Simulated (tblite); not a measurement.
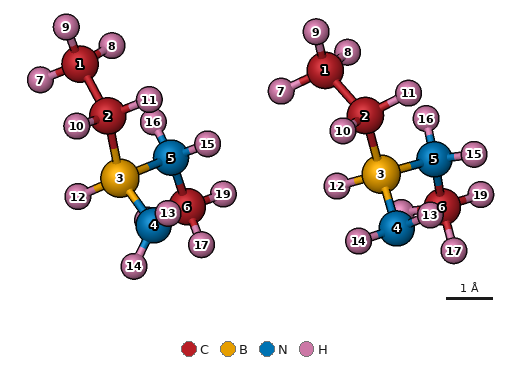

Two geometries of C₃H₁₃BN₂, drawn at one scale. One is the start of a relaxation, the other its converged end. The picture is a ball-and-stick view, seen from a free direction.

These are results of GFN2-xTB geometry optimisation, gas phase in tblite 0.8.0, not measurements. 

Q: Which of the two is the end point?

A: The left one is the relaxed one. Over 118 geometry steps the energy falls by 0.517 eV. An H atom moves most after the best rigid fit: 0.96 Å. By element the largest moves are H 0.96 Å, N 0.25 Å, C 0.25 Å, B 0.24 Å. Among the contacts that change: B–N 1.551 → 1.714 Å, H–N 1.065 → 1.009 Å, H–N 1.043 → 1.007 Å, B–N 1.526 → 1.491 Å. Bond angles that change, for instance: N–B–N 110.4° → 102.4°, B–N–H 108.5° → 116.0°, C–B–H 107.7° → 115.2°. Among other motions, groups turn about B–C by about 25°. Cost: 0.97 s on 1 thread of Arm Neoverse N1, with other jobs on the host.
